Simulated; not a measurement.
# Dielectric response of KF (001) films, part 5 of 6

How well do thin rocksalt KF (001) films screen a perpendicular field?

Plane-wave DFT, PBE, built-in PAW (the session's first sound run).

So far. Step 26 (Response with the atoms relaxed, 16 atoms, units 8): The induced dipole is that of a conductor 19.59 Å thick. Step 29 (The bulk crystal): The gap is 6.16 eV.

## Step 30: Band edges against the vacuum, levels PBE

This step: plane-wave DFT, PBE, built-in PAW; band edges against the vacuum, bulk levels by PBE.

System of this step: KF (001), 8 units. The cell holds 16 atoms: 8 K and 8 F. Cell: a = 3.783 Å, b = 3.783 Å, c = 36.725 Å, α = 90.0°, β = 90.0°, γ = 90.0°. It derives from KF (rocksalt KF). Vacuum lies along c.

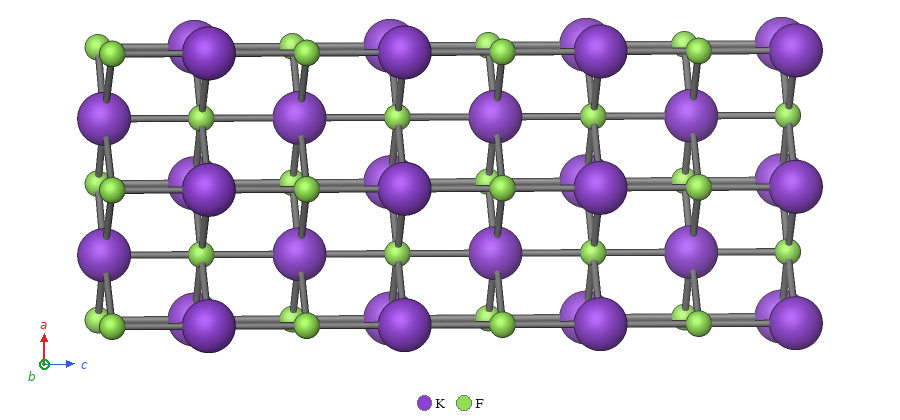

The cell of this step (potassium purple, fluorine green). 2×1×1 cells are drawn. Some periodic images of atoms are drawn too.

The averaged potential in the middle of the thickest slab ties the bulk's levels to the vacuum level.

align.yaml reads:

```yaml
surface:
  bulk: { run: bulk.run }
  slab: { run: end8.run, axis: 3 }
  face: plus
  period: 2.675
```

Started as:

```
$ dft align-bands align.yaml -- --threads 4 --pin off
```

Numbers of over 12 decimals in the logs are rounded to 6 here.

The program printed:

```text
plus face
ionisation energy 6.053 eV
electron affinity -0.109 eV
  bulk: levels by pbe on the potential of pbe; from 17.03 to 19.70 Å its average varies by 0.2081 eV and climbs by -0.0000; the bulk's density to 2.00 % (its layers are strained against the bulk's: take a thicker slab or side, or run the bulk at their strain)
  vacuum: slopes by 0.0000 eV/Å; line-up 4.6706 eV
  the slab's own level stands +0.077 eV from the bulk's
  of the slab's run: its band edges are its mesh's, and a band can turn off it. A run with kpoints.band_path: { path: [VBM, CBM], npoints: 1 } finds the zone's; the potential's macroscopic average varies by 0.2081 eV from 17.025 to 19.700 Å, more than 0.03 eV: the crystal is too thin there to have an interior, or the window reaches out of it, or the period is not the layers'
```

It took 0.07 s on 4 threads of Arm Neoverse V1, shared host.

Numbers from this step:

- ionisation energy: 6.053 eV
- electron affinity: -0.1094 eV
- slab level shift: 0.07733 eV

Check by hand: ionisation energy less affinity, 6.05 − (-0.11) = 6.16 eV, is the bulk gap at this level.

The program warns that the averaged potential varies by 0.21 eV in the slab's middle, which these edges carry as an error.

## Step 31: The bulk with HSE06, k-mesh 6×6×6

This step: plane-wave DFT, HSE06, built-in PAW.

System of this step: rocksalt KF. Symmetry: Fm-3m, No. 225, cubic system. The conventional cell has a = 5.350 Å, b = 5.350 Å, c = 5.350 Å, α = 90.00°, β = 90.00°, γ = 90.00°. Nearest to K lie 6 F at 2.67 Å. Nearest to F lie 6 K at 2.67 Å. Farther neighbours and most contacts between anions are not listed.

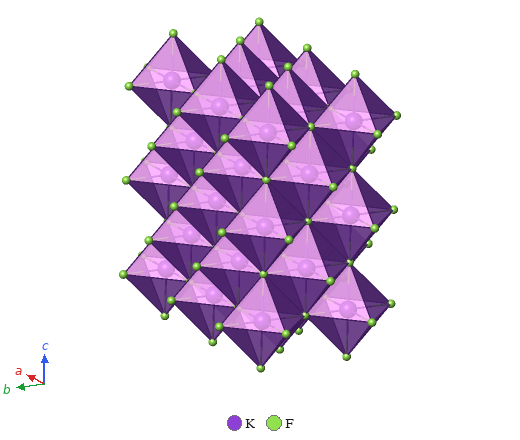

The cell of this step (potassium purple, fluorine green). 2×1×2 conventional cells are drawn. Some periodic images of atoms are drawn too.

A hybrid functional removes part of the gap error, and is affordable in the small bulk cell.

input.yaml reads:

```yaml
crystal:
  lattice:
    - [0.0, 2.675, 2.675]
    - [2.675, 0.0, 2.675]
    - [2.675, 2.675, 0.0]
  atoms:
    - { symbol: K, position: [0.0, 0.0, 0.0] }
    - { symbol: F, position: [0.5, 0.5, 0.5] }
kpoints:
  mp_grid: { grid: [6, 6, 6] }
hamiltonian:
  xc: hse06
scf:
  occupations: { method: fixed }
  convergence: { dr2_threshold: 1.0e-08 }
output:
  eigenvalues: true
checkpoint:
  write: bulk-hse.run
  compress: false
  write_wavefunctions: false
```

Started as:

```
$ dft run input.yaml --threads 4 --pin off --max-ram 8192MiB --backend cpu --events-out ev --progress --plain --runs-dir out
```

The program printed:

```text
[...]
davidson cushion auto → on  (no smearing: the cushion is to keep the highest requested band from converging to the state above it; pin scf.eigensolver.cushion to override)
Crystal: 2 atoms, lattice volume = 38.283 Å³
Basis set: ecut = 420 eV, 725 PW (Γ)
Bands: 12, of which v1, the nominal top of the filled ones, is band 8 counted from 1 (7 counted from 0)
Symmetry: 48 space group operations
[...]
k-points: 16 of 216
[...]
SCF iter   1: F=—  HF=-2348.796553 eV  |F-HF|=—  |Δ(HF+E_count)|=         —  Δρ=6.73e-4  dr2=1.13e-4  ethr=1.77e-3  ⟨swp⟩=2.4  Hψ=1495  notcnv=0
[...]
SCF iter   2: F=-2348.796722 eV  HF=-2348.796687 eV  |F-HF|=3.49e-5  |Δ(HF+E_count)|=   1.35e-4  Δρ=4.02e-4  dr2=2.66e-5  ethr=7.06e-7  ⟨swp⟩=4.4  Hψ=669  notcnv=0  defer=3
SCF 1 stopped early in 2 iterations: F = -2348.796722 eV  dr2 = 2.66e-5
[...]
Exchange kernel: α = 0.2500, screened, ω = 0.2079 Å⁻¹, Wigner–Seitz truncation, v(0) = 1046.2841 eV·Å³, q-mesh 6×6×6, nearest image of the exchange supercell L = 22.70 Å, pair-density grid 15×15×15, without the augmentation charges, whose exchange is taken in its separable form by FFT convolution over the k-point mesh (sized by the pseudopotential files, 24×24×24 at the most), smooth part of the exact exchange by density-matrix convolution
Frozen-core exchange: fock
SCF iter   1: F=—  HF=-2349.498234 eV  |F-HF|=—  |Δ(HF+E_count)|=         —  Δρ=7.83e-3  dr2=2.91e-2  ethr=1.66e-6  ⟨swp⟩=7.2  Hψ=1063  notcnv=0
[...]
SCF iter   5: F=—  HF=-2349.491932 eV  |F-HF|=—  |Δ(HF+E_count)|=   6.94e-5  Δρ=4.57e-5  dr2=3.02e-5  ethr=6.76e-10  ⟨swp⟩=5.0  Hψ=1266  notcnv=0
eigensolver tolerance schedule calibrated: the retry pair's looser diagonalisation under-reported the residual by θ = 0.76 (0.24/decade); ethr = c·dr2/N_el runs at the constant in force after the calibration composes with the one it found (an armed cap, an earlier calibration), c = 1.7e-2
SCF iter   6: F=—  HF=-2349.492196 eV  |F-HF|=—  |Δ(HF+E_count)|=   2.64e-4  Δρ=6.22e-4  dr2=9.65e-5  ethr=4.92e-10  ⟨swp⟩=5.8  Hψ=942  notcnv=0
SCF iter   7: F=-2349.492165 eV  HF=-2349.492165 eV  |F-HF|=1.69e-7  |Δ(HF+E_count)|=   3.09e-5  Δρ=2.77e-5  dr2=7.82e-7  ethr=4.92e-10  ⟨swp⟩=5.1  Hψ=869  notcnv=0
SCF 2 stopped early in 7 iterations: F = -2349.492165 eV  dr2 = 7.82e-7
[...]
hybrid outer 1: dexx = +3.559e-3 eV, tail = 6.29e-6 eV
[...]
Frozen-core exchange: fock
SCF iter   1: F=—  HF=-2349.492272 eV  |F-HF|=—  |Δ(HF+E_count)|=         —  Δρ=7.73e-5  dr2=1.54e-6  ethr=1.96e-7  ⟨swp⟩=3.1  Hψ=539  notcnv=0
[...]
SCF iter   3: F=-2349.492271 eV  HF=-2349.492271 eV  |F-HF|=2.06e-9  |Δ(HF+E_count)|=   3.69e-8  Δρ=4.32e-6  dr2=2.36e-9  ethr=2.33e-10  ⟨swp⟩=3.7  Hψ=589  notcnv=0  defer=3
SCF 3 converged in 3 iterations: F = -2349.492271 eV  dr2 = 2.36e-9
hybrid outer 2: dexx = +9.464e-8 eV, tail = 9.03e-9 eV, Δε = 1.89e-3 eV (about 7.86e-5 eV left of the loop's levels)
hybrid SCF converged: 2 outer / 10 inner (+2 warm-up), last move |dexx| = 9.46e-8 eV, tail = 9.03e-9 eV
[...]
Free energy (F): -2349.492271 eV
Frozen-core exchange: fock
[...]
Internal energy: -2349.492271 eV  (E = F + TS)
E sigma→0 (E₀):  -2349.492271 eV
Fermi energy:    -0.152134 eV
[...]
--- Band table (eV; the first three rows and the last of 16) ---
  k-point 0: bands = [... 4 lower, -9.6582, -0.1521, -0.1521, -0.1521, 8.0080, 12.8608, 12.8608, 12.8608]
  k-point 1: bands = [... 4 lower, -9.6661, -0.3730, -0.2417, -0.2417, 8.7562, 12.4044, 13.2426, 13.2426]
  k-point 2: bands = [... 4 lower, -9.6818, -0.7573, -0.4160, -0.4160, 10.3591, 12.0895, 14.0224, 14.0224]
  k-point 15: bands = [... 4 lower, -9.7765, -0.4727, -0.3303, -0.2612, 10.9320, 12.6294, 13.1541, 15.8824]
```

The job ended after 4.2 s (4 threads; peak memory 0.9 GiB; 14 s of CPU time).

Numbers from this step:

```
gap on the k-mesh : 8.160 eV
```

The gap is 8.16 eV.

## Step 32: Band edges against the vacuum, levels HSE06

This step: plane-wave DFT, PBE, built-in PAW; band edges against the vacuum, bulk levels by HSE06.

System of this step: KF (001), 8 units. The cell holds 16 atoms: 8 K and 8 F. Its edges and angles: a = 3.783 Å, b = 3.783 Å, c = 36.725 Å, α = 90.0°, β = 90.0°, γ = 90.0°. It derives from KF (rocksalt KF). Vacuum lies along c.

The same line-up with the hybrid's levels.

align.yaml reads:

```yaml
surface:
  bulk: { run: bulk.run, levels_from: { run: bulk-hse.run } }
  slab: { run: end8.run, axis: 3 }
  face: plus
  period: 2.675
```

Started as:

```
$ dft align-bands align.yaml -- --threads 4 --pin off
```

The program printed:

```text
plus face
ionisation energy 7.643 eV
electron affinity -0.517 eV
  bulk: levels by hse06 on the potential of pbe; from 17.03 to 19.70 Å its average varies by 0.2081 eV and climbs by -0.0000; the bulk's density to 2.00 % (its layers are strained against the bulk's: take a thicker slab or side, or run the bulk at their strain)
  vacuum: slopes by 0.0000 eV/Å; line-up 4.6706 eV
  of the bulk's run: of the levels' run: its band edges are its mesh's, and a band can turn off it. A run with kpoints.band_path: { path: [VBM, CBM], npoints: 1 } finds the zone's; its band edges are of a coarser mesh than the slab's or the interface's, whose density can shift them: a run under levels_from is taken as it is
[...]
```

The job ended after 0.08 s (4 threads).

This step gave:

```yaml
ionisation_energy: 7.643 eV
electron_affinity: -0.5172 eV
```

Check by hand: ionisation energy less affinity, 7.64 − (-0.52) = 8.16 eV, is the bulk gap at this level.

The program warns that the averaged potential varies by 0.21 eV in the slab's middle, which these edges carry as an error.

(Part 5 of 6 ends here.)

[Logs are printed without paths, hosts, clocks, repeated set-up lines and the standing remarks that a program may print on its own settings, such as how far it seeks lower states.]

[Hosts, paths, dates, database ids (printed as entryN), source tags and the programs' standing remarks are cut or masked in the printed files.]

[Maps of the electrostatic potential energy from the program leave out the sawtooth potential of an applied field or a dipole correction, so their vacuum need not be flat; planar profiles and work functions include it.]
